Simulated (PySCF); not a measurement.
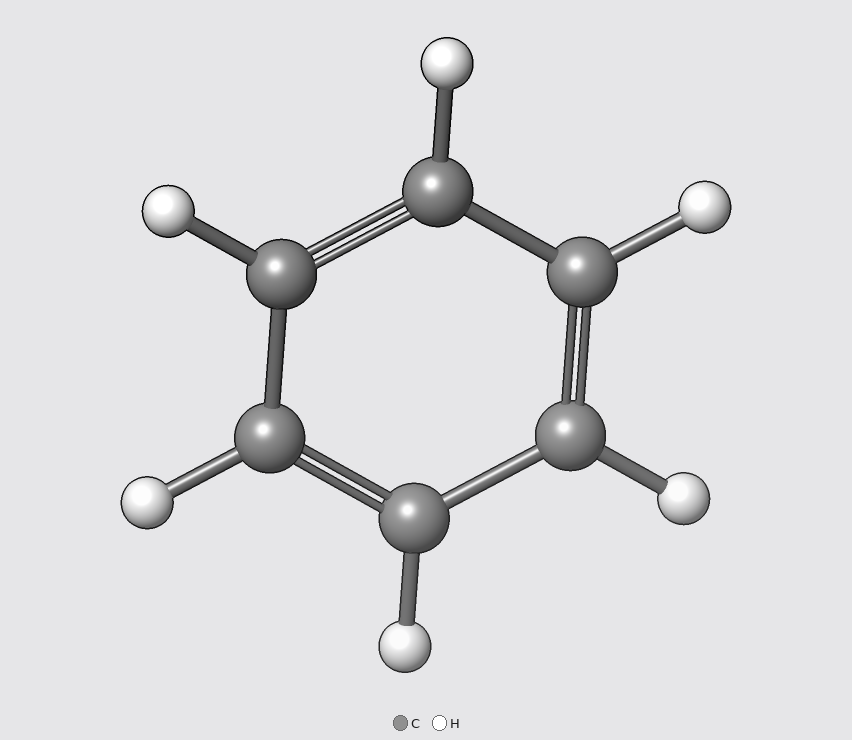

Rendered structure (ball-and-stick style). Double and triple bonds are drawn as two and three sticks.

The computed structure is the end point of a PBE0-D3(BJ)/def2-SVP optimisation. No frequency run is at hand to confirm it as a minimum.

Describe the molecule.

The molecule is C6H6. Its SMILES string is `c1ccccc1`. Independent rings (smallest set): 1 of 6 members, 1 of them aromatic. The point group is D6h. All atoms lie on one plane. Coordination: 6 C trigonal planar.

Time and hardware: the PBE0-D3(BJ)/def2-SVP geometry optimisation behind this (12 atoms in its input) took 14 s (wall time) on one thread (processor not recorded).
